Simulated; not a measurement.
**Single-point calculation of SmBr2 (part 1 of 2)**

The run: single-point calculation of SmBr2 (Fm-3m, 3 atoms in the cell). Method and program: DFT PBE+U, scalar-relativistic, plane waves, PAW, Ueff = 6 eV on Sm f, no spin polarisation.

The structure was built on a prototype by a generator; it need not be a known phase. It belongs to a series of runs on one base structure; here: no spin polarisation. Figures and captions count atoms from 1; the log counts them from 0 in places.

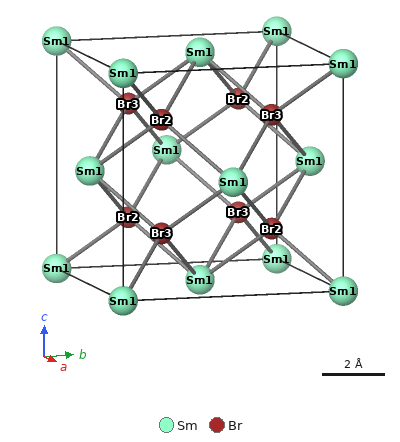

**Figure 1.** The structure as given in the input (ball-and-stick view of the cell 4 times as large as that of the calculation, set on its symmetry axes, seen slightly off an axis; atoms are numbered from 1 in the order of the input). An atom can appear more than once, as a periodic image. Near neighbours in the periodic cell (some may lie outside the picture): Sm has 8 Br at 3.22 Å; Br has 4 Sm at 3.22 Å.

## The input
```yaml
crystal:
  lattice:
    - [0.0, 3.7181074566, 3.7181074566]
    - [3.7181074566, 0.0, 3.7181074566]
    - [3.7181074566, 3.7181074566, 0.0]
  atoms:
    - { symbol: Sm, position: [0.0, 0.0, 0.0] }
    - { symbol: Br, position: [0.25, 0.25, 0.25] }
    - { symbol: Br, position: [0.75, 0.75, 0.75] }
basis:
  ecutwfc: 420
  ecutrho_ratio: 4
kpoints:
  mp_grid: { grid: [6, 6, 6] }
hamiltonian:
  xc: pbe
  hubbard: { sites: [{ species: Sm, l: f, u_eff: 6.0 }] }
scf:
  occupations: { method: gaussian, width: 0.05 }
output:
  forces: true
  stress: true
  eigenvalues: true
  populations: true
  hubbard: { sites: [{ species: Sm, l: f }] }
```

Hardware: 2 threads of Arm Neoverse V2, 24 GiB of memory available, shared host.

Launch command:
```bash
dft run input.yaml --threads 2 --pin off --max-ram 2662MiB --backend cpu --events-out ev --progress --plain --runs-dir out
```

## Log
```
Sm: projections on atomic orbitals take those of the free atom [Kr 4d10] 4f6 5s2 5p6 5d0 6s2, of charge +0.00 (hamiltonian.pseudopotentials.projection_atoms); the dataset's partial waves leave at most 1.0e-3 of an orbital's norm unspanned inside its sphere
Br: projections on atomic orbitals take those of the free atom [Ar 3d10] 4s2 4p5, of charge +0.00 (hamiltonian.pseudopotentials.projection_atoms); the dataset's partial waves leave at most 2.8e-6 of an orbital's norm unspanned inside its sphere
band count auto-derived: 23, from the close of a first SCF at 19 (N_el = 30.0; filled up to band 15; 19 by the electrons, moments and atoms)
Engine: dft, aarch64-unknown-linux-gnu
Pseudopotentials: kind: paw
Pseudopotential: Sm, paw, valence charge 16, recommended cutoff 420 eV (normal), Sm.paw
Pseudopotential: Br, paw, valence charge 7, recommended cutoff 420 eV (normal), Br.paw
Functional definition: PBE
  parameter kappa = 0.804
  parameter beta = 0.06672455060314922
  exchange = pbe_x(kappa = kappa, mu = beta*pi^2/3)
  correlation = pbe_c(beta = beta)
Crystal: 3 atoms, lattice volume = 102.801 Å³
Basis set: ecut = 420 eV, 1989 PW (Γ), exchange–correlation on 72×72×72 points (8 copies of the dense FFT grid, shifted against one another)
Bands: 19, of which v1, the nominal top of the filled ones, is band 15 counted from 1 (14 counted from 0)
Symmetry: 48 space group operations
Space group: Fm-3m (ITA 225), of the structure as read, at distance tolerance 4.7e-5 Å
k-points: 16 of 216
Non-local potential: Sm, projectors of the file, l = 0: 3, l = 1: 2, l = 2: 2, l = 3: 3
Non-local potential: Br, projectors of the file, l = 0: 2, l = 1: 2, l = 2: 2
PAW form: soft (Blöchl's): semilocal exchange-correlation on the pseudo side does not see the compensation charge
PAW one-centre angular grid: Sm, 590 points (default); XC on 64 Gauss nodes
PAW one-centre angular grid: Br, 110 points (default); XC on 64 Gauss nodes
Initial density: superposition of atomic densities (chi_scale 0.1, normalization cell, long waves kept (reshape's long-wave potential 0.00 eV rms))
Initial wavefunctions: pseudopotential atomic-orbital guess
Functional: x = pbe(κ = 0.804, μ = 0.2195149727645171), c = pbe(β = 0.06672455060314922)
SCF iter   1: F=—  HF=-13827.214813 eV  |F-HF|=—  |Δ(HF+E_count)|=         —  Δρ=7.96e-1  dr2=8.12e2  ethr=3.10e-3  ⟨swp⟩=6.0  Hψ=1290  notcnv=0
preconditioner: auto → LDOS  [metal: Δε(μ)=0.017 eV  Ē_g=7.649 eV  σ=0.050 eV  W_gap=0.19  n_scr=14 (ndim 8)  ℏωp=19.4 eV  f_vac=0.039  D(μ)=6.26/eV (n_scr^D=58)  β→1.0]
SCF iter   2: F=—  HF=-14357.711060 eV  |F-HF|=—  |Δ(HF+E_count)|=    5.30e2  Δρ=1.03e0  dr2=1.17e3  ethr=3.10e-3  ⟨swp⟩=11.6  Hψ=2772  notcnv=0  defer=16
SCF iter   3: F=—  HF=-14080.253437 eV  |F-HF|=—  |Δ(HF+E_count)|=    2.77e2  Δρ=8.32e-1  dr2=7.05e2  ethr=3.10e-3  ⟨swp⟩=8.1  Hψ=1345  notcnv=0  defer=4
SCF iter   4: F=—  HF=-13812.253130 eV  |F-HF|=—  |Δ(HF+E_count)|=    2.68e2  Δρ=4.77e-1  dr2=2.24e2  ethr=3.10e-3  ⟨swp⟩=11.2  Hψ=1888  notcnv=0  defer=13
SCF iter   5: F=—  HF=-14258.190952 eV  |F-HF|=—  |Δ(HF+E_count)|=    4.46e2  Δρ=1.33e0  dr2=1.80e3  ethr=3.10e-3  ⟨swp⟩=13.3  Hψ=3572  notcnv=0  defer=4  recentre
SCF iter   6: F=—  HF=-14078.940626 eV  |F-HF|=—  |Δ(HF+E_count)|=    1.79e2  Δρ=1.19e0  dr2=1.36e3  ethr=3.10e-3  ⟨swp⟩=9.6  Hψ=1785  notcnv=0  defer=3
SCF iter   7: F=—  HF=-13801.652432 eV  |F-HF|=—  |Δ(HF+E_count)|=    2.77e2  Δρ=8.37e-2  dr2=5.71e0  ethr=3.10e-3  ⟨swp⟩=10.2  Hψ=2146  notcnv=2  defer=7
SCF iter   8: F=—  HF=-13809.248964 eV  |F-HF|=—  |Δ(HF+E_count)|=    7.60e0  Δρ=6.03e-1  dr2=4.04e2  ethr=3.10e-3  ⟨swp⟩=3.7  Hψ=913  notcnv=0  defer=1  recentre
SCF iter   9: F=—  HF=-13812.367311 eV  |F-HF|=—  |Δ(HF+E_count)|=    3.12e0  Δρ=7.55e-1  dr2=6.51e2  ethr=3.10e-3  ⟨swp⟩=2.2  Hψ=476  notcnv=0
SCF iter  10: F=—  HF=-13804.715326 eV  |F-HF|=—  |Δ(HF+E_count)|=    7.65e0  Δρ=2.25e-1  dr2=4.75e1  ethr=3.10e-3  ⟨swp⟩=4.0  Hψ=769  notcnv=0
SCF iter  11: F=—  HF=-13805.421609 eV  |F-HF|=—  |Δ(HF+E_count)|=   7.06e-1  Δρ=3.15e-1  dr2=1.02e2  ethr=3.10e-3  ⟨swp⟩=1.8  Hψ=448  notcnv=0  defer=1
SCF iter  12: F=—  HF=-13803.577828 eV  |F-HF|=—  |Δ(HF+E_count)|=    1.84e0  Δρ=1.26e-1  dr2=1.28e1  ethr=3.10e-3  ⟨swp⟩=3.1  Hψ=458  notcnv=0
SCF iter  13: F=—  HF=-13803.420863 eV  |F-HF|=—  |Δ(HF+E_count)|=   1.57e-1  Δρ=1.14e-1  dr2=1.05e1  ethr=3.10e-3  ⟨swp⟩=1.2  Hψ=435  notcnv=0
SCF iter  14: F=—  HF=-13803.467952 eV  |F-HF|=—  |Δ(HF+E_count)|=   4.71e-2  Δρ=1.10e-1  dr2=9.84e0  ethr=3.10e-3  ⟨swp⟩=1.1  Hψ=306  notcnv=0
SCF iter  15: F=—  HF=-13801.734370 eV  |F-HF|=—  |Δ(HF+E_count)|=    1.73e0  Δρ=6.92e-2  dr2=2.83e0  ethr=3.10e-3  ⟨swp⟩=3.1  Hψ=826  notcnv=0
SCF iter  16: F=—  HF=-13801.353966 eV  |F-HF|=—  |Δ(HF+E_count)|=   3.80e-1  Δρ=5.77e-2  dr2=1.95e0  ethr=3.10e-3  ⟨swp⟩=2.0  Hψ=540  notcnv=0
SCF iter  17: F=—  HF=-13801.043993 eV  |F-HF|=—  |Δ(HF+E_count)|=   3.10e-1  Δρ=4.81e-2  dr2=1.67e0  ethr=3.10e-3  ⟨swp⟩=1.1  Hψ=316  notcnv=0
SCF iter  18: F=—  HF=-13800.834543 eV  |F-HF|=—  |Δ(HF+E_count)|=   2.09e-1  Δρ=4.01e-2  dr2=1.21e0  ethr=3.10e-3  ⟨swp⟩=1.0  Hψ=432  notcnv=0
SCF iter  19: F=—  HF=-13800.568319 eV  |F-HF|=—  |Δ(HF+E_count)|=   2.66e-1  Δρ=3.39e-2  dr2=7.48e-1  ethr=3.10e-3  ⟨swp⟩=2.2  Hψ=499  notcnv=0
SCF iter  20: F=—  HF=-13800.724153 eV  |F-HF|=—  |Δ(HF+E_count)|=   1.56e-1  Δρ=3.38e-2  dr2=5.84e-1  ethr=2.49e-3  ⟨swp⟩=1.8  Hψ=531  notcnv=0
SCF iter  21: F=—  HF=-13801.314320 eV  |F-HF|=—  |Δ(HF+E_count)|=   5.90e-1  Δρ=3.05e-2  dr2=4.31e-1  ethr=1.95e-3  ⟨swp⟩=3.8  Hψ=775  notcnv=0
SCF iter  22: F=—  HF=-13801.934358 eV  |F-HF|=—  |Δ(HF+E_count)|=   6.20e-1  Δρ=3.47e-2  dr2=6.17e-1  ethr=1.44e-3  ⟨swp⟩=6.8  Hψ=784  notcnv=0  defer=12
SCF iter  23: F=—  HF=-13801.150287 eV  |F-HF|=—  |Δ(HF+E_count)|=   7.84e-1  Δρ=3.24e-2  dr2=4.24e-1  ethr=1.44e-3  ⟨swp⟩=5.3  Hψ=540  notcnv=0  defer=9
SCF iter  24: F=—  HF=-13801.148995 eV  |F-HF|=—  |Δ(HF+E_count)|=   1.29e-3  Δρ=3.68e-2  dr2=1.18e0  ethr=1.41e-3  ⟨swp⟩=4.5  Hψ=679  notcnv=0  defer=4
SCF iter  25: F=—  HF=-13801.314516 eV  |F-HF|=—  |Δ(HF+E_count)|=   1.66e-1  Δρ=3.48e-2  dr2=5.42e-1  ethr=1.41e-3  ⟨swp⟩=4.2  Hψ=510  notcnv=0  defer=2
SCF iter  26: F=—  HF=-13803.024095 eV  |F-HF|=—  |Δ(HF+E_count)|=    1.71e0  Δρ=7.43e-2  dr2=6.97e0  ethr=1.41e-3  ⟨swp⟩=11.2  Hψ=1477  notcnv=0  defer=17
SCF iter  27: F=—  HF=-13801.998804 eV  |F-HF|=—  |Δ(HF+E_count)|=    1.03e0  Δρ=3.80e-2  dr2=7.37e-1  ethr=1.41e-3  ⟨swp⟩=8.5  Hψ=1164  notcnv=0  defer=18
SCF iter  28: F=—  HF=-13803.461492 eV  |F-HF|=—  |Δ(HF+E_count)|=    1.46e0  Δρ=1.40e-1  dr2=1.99e1  ethr=1.41e-3  ⟨swp⟩=12.6  Hψ=1772  notcnv=0  defer=22  recentre
SCF iter  29: F=—  HF=-13803.590556 eV  |F-HF|=—  |Δ(HF+E_count)|=   1.29e-1  Δρ=3.96e-2  dr2=6.66e-1  ethr=1.41e-3  ⟨swp⟩=8.2  Hψ=1277  notcnv=2  defer=16
SCF iter  30: F=—  HF=-13805.818597 eV  |F-HF|=—  |Δ(HF+E_count)|=    2.23e0  Δρ=4.80e-2  dr2=1.27e0  ethr=1.41e-3  ⟨swp⟩=9.6  Hψ=1286  notcnv=0  defer=16
SCF iter  31: F=—  HF=-13806.274325 eV  |F-HF|=—  |Δ(HF+E_count)|=   4.56e-1  Δρ=4.91e-2  dr2=1.49e0  ethr=1.41e-3  ⟨swp⟩=6.0  Hψ=775  notcnv=0  defer=11
SCF iter  32: F=—  HF=-13806.655573 eV  |F-HF|=—  |Δ(HF+E_count)|=   3.81e-1  Δρ=4.01e-2  dr2=1.07e0  ethr=1.41e-3  ⟨swp⟩=6.1  Hψ=817  notcnv=0  defer=8
SCF iter  33: F=—  HF=-13807.006437 eV  |F-HF|=—  |Δ(HF+E_count)|=   3.51e-1  Δρ=3.15e-2  dr2=5.74e-1  ethr=1.41e-3  ⟨swp⟩=7.6  Hψ=922  notcnv=0  defer=10
SCF iter  34: F=—  HF=-13806.969972 eV  |F-HF|=—  |Δ(HF+E_count)|=   3.65e-2  Δρ=2.27e-2  dr2=2.55e-1  ethr=1.41e-3  ⟨swp⟩=6.3  Hψ=810  notcnv=0  defer=7
SCF iter  35: F=—  HF=-13806.958192 eV  |F-HF|=—  |Δ(HF+E_count)|=   1.18e-2  Δρ=1.63e-2  dr2=1.02e-1  ethr=8.51e-4  ⟨swp⟩=5.2  Hψ=623  notcnv=0  defer=3
SCF iter  36: F=—  HF=-13806.997729 eV  |F-HF|=—  |Δ(HF+E_count)|=   3.95e-2  Δρ=1.08e-2  dr2=3.27e-2  ethr=3.39e-4  ⟨swp⟩=5.6  Hψ=788  notcnv=0  defer=3
SCF iter  37: F=—  HF=-13807.028122 eV  |F-HF|=—  |Δ(HF+E_count)|=   3.04e-2  Δρ=8.97e-3  dr2=2.55e-2  ethr=1.09e-4  ⟨swp⟩=6.3  Hψ=836  notcnv=0  defer=3
SCF iter  38: F=—  HF=-13807.049003 eV  |F-HF|=—  |Δ(HF+E_count)|=   2.09e-2  Δρ=7.90e-3  dr2=1.63e-2  ethr=8.49e-5  ⟨swp⟩=3.1  Hψ=555  notcnv=0  defer=2
SCF iter  39: F=—  HF=-13807.067805 eV  |F-HF|=—  |Δ(HF+E_count)|=   1.88e-2  Δρ=6.50e-3  dr2=1.58e-2  ethr=5.43e-5  ⟨swp⟩=4.2  Hψ=686  notcnv=0  defer=2
SCF iter  40: F=—  HF=-13807.078183 eV  |F-HF|=—  |Δ(HF+E_count)|=   1.04e-2  Δρ=5.23e-3  dr2=7.90e-3  ethr=5.26e-5  ⟨swp⟩=4.2  Hψ=596  notcnv=0  defer=1
SCF iter  41: F=—  HF=-13807.080630 eV  |F-HF|=—  |Δ(HF+E_count)|=   2.45e-3  Δρ=3.38e-3  dr2=4.18e-3  ethr=2.63e-5  ⟨swp⟩=3.9  Hψ=766  notcnv=0  defer=1
SCF iter  42: F=—  HF=-13807.079396 eV  |F-HF|=—  |Δ(HF+E_count)|=   1.23e-3  Δρ=2.77e-3  dr2=1.94e-3  ethr=1.39e-5  ⟨swp⟩=3.9  Hψ=659  notcnv=0  defer=1
SCF iter  43: F=—  HF=-13807.083302 eV  |F-HF|=—  |Δ(HF+E_count)|=   3.91e-3  Δρ=2.38e-3  dr2=1.23e-3  ethr=6.46e-6  ⟨swp⟩=2.9  Hψ=599  notcnv=0
SCF iter  44: F=—  HF=-13807.084569 eV  |F-HF|=—  |Δ(HF+E_count)|=   1.27e-3  Δρ=1.91e-3  dr2=7.42e-4  ethr=4.10e-6  ⟨swp⟩=3.1  Hψ=642  notcnv=0
SCF iter  45: F=—  HF=-13807.083940 eV  |F-HF|=—  |Δ(HF+E_count)|=   6.29e-4  Δρ=1.51e-3  dr2=5.35e-4  ethr=2.47e-6  ⟨swp⟩=2.9  Hψ=653  notcnv=0
SCF iter  46: F=—  HF=-13807.083554 eV  |F-HF|=—  |Δ(HF+E_count)|=   3.86e-4  Δρ=1.19e-3  dr2=2.45e-4  ethr=1.78e-6  ⟨swp⟩=3.1  Hψ=681  notcnv=0
SCF iter  47: F=—  HF=-13807.085414 eV  |F-HF|=—  |Δ(HF+E_count)|=   1.86e-3  Δρ=7.92e-4  dr2=1.11e-4  ethr=8.17e-7  ⟨swp⟩=2.5  Hψ=610  notcnv=0
SCF iter  48: F=—  HF=-13807.086838 eV  |F-HF|=—  |Δ(HF+E_count)|=   1.42e-3  Δρ=4.93e-4  dr2=4.38e-5  ethr=3.70e-7  ⟨swp⟩=2.9  Hψ=654  notcnv=0
SCF iter  49: F=—  HF=-13807.087140 eV  |F-HF|=—  |Δ(HF+E_count)|=   3.02e-4  Δρ=3.75e-4  dr2=2.87e-5  ethr=1.46e-7  ⟨swp⟩=3.1  Hψ=609  notcnv=0
SCF iter  50: F=—  HF=-13807.087217 eV  |F-HF|=—  |Δ(HF+E_count)|=   7.64e-5  Δρ=2.37e-4  dr2=9.61e-6  ethr=9.56e-8  ⟨swp⟩=2.9  Hψ=631  notcnv=0
SCF iter  51: F=—  HF=-13807.087344 eV  |F-HF|=—  |Δ(HF+E_count)|=   1.27e-4  Δρ=1.36e-4  dr2=3.54e-6  ethr=3.20e-8  ⟨swp⟩=2.9  Hψ=594  notcnv=0
```

Timing: the PBE+U single point behind this (3 atoms in its input) took 8.4 s of wall time on 2 threads of Arm Neoverse V2. The machine was shared, so the time is rough. The program was a development build.
